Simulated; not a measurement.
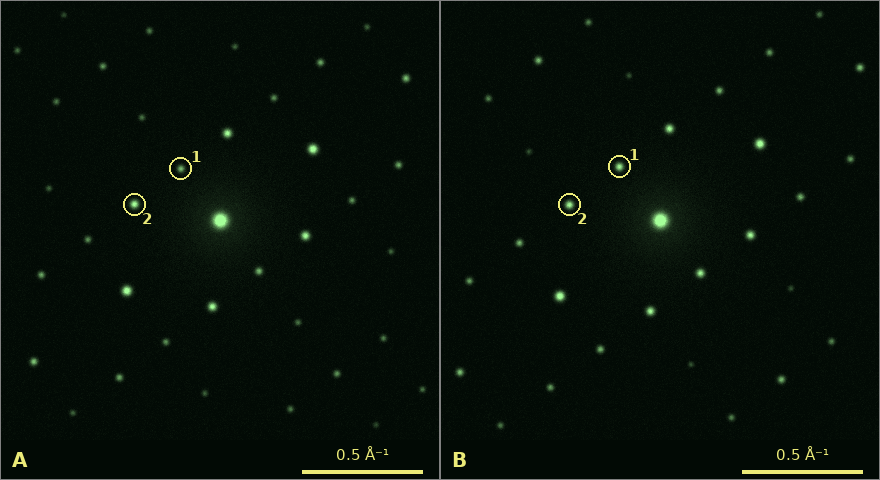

Kinematic electron diffraction patterns (120 kV, B = 0.5 Å², same scale) along [011] of the run's own cell, for the start and the end of one relaxation of As2Pb with DFT PBE, scalar-relativistic, plane waves, PAW. k mesh 10×10×4. The start is a generated model structure, and the relaxation ends in the nearest stationary point of its symmetry, not necessarily the ground state. Spot 1 is 0 -1 1 and spot 2 is 1 -1 1 in both.

Start structure:

```yaml
crystal:
  lattice:
    - [4.08789, 0.00000, 0.00000]
    - [0.00000, 4.08789, 0.00000]
    - [0.00000, 0.00000, 8.86457]
  atoms:
    - { symbol: As, position: [0.00000, 0.00000, 0.00000] }
    - { symbol: As, position: [0.50000, 0.50000, 0.00000] }
    - { symbol: As, position: [0.50000, 0.00000, 0.63419] }
    - { symbol: As, position: [0.00000, 0.50000, 0.36581] }
    - { symbol: Pb, position: [0.50000, 0.00000, 0.29697] }
    - { symbol: Pb, position: [0.00000, 0.50000, 0.70303] }
```

> Which pattern belongs to the start structure, and which to the relaxed one?

A is the start: its cell gives d(1) = 3.712 Å, d(2) = 2.748 Å and an angle of 42.2°. B is the relaxed structure, with d(1) = 3.576 Å (-3.7 %), d(2) = 2.605 Å (-5.2 %) and 43.2°.

> Name reflections whose intensity changes strongly on relaxation.

0 2 -2, 2 2 -2 fade out of sight; 0 1 -1 goes from 15 to 42 % of the strongest spot; 2 1 -1 goes from 6.2 to 14 % of the strongest spot.

> Summarise the relaxation behind the change.

The volume changed by +2.5 % to 25.31 Å³ an atom; with the mean shift removed, the atoms moved by up to 0.96 Å relative to the cell; the space group stayed P4/nmm (No. 129); the free energy fell by 230 meV an atom. Relaxed cell: a = 3.803 Å, b = 3.803 Å, c = 10.499 Å, α = 90.00°, β = 90.00°, γ = 90.00°.

Timing: the PBE cell relaxation behind this (6 atoms in its input) took 5.3 min of wall time on one thread of Intel Xeon at 2.6 GHz (Ice Lake), with a peak memory of 0.71 GiB. Launch command: `dft run input.yaml --threads 1 --pin off --max-ram 2560MiB --backend cpu --events-out ev --progress --plain --runs-dir out`. The host was shared, and the program was a development build.
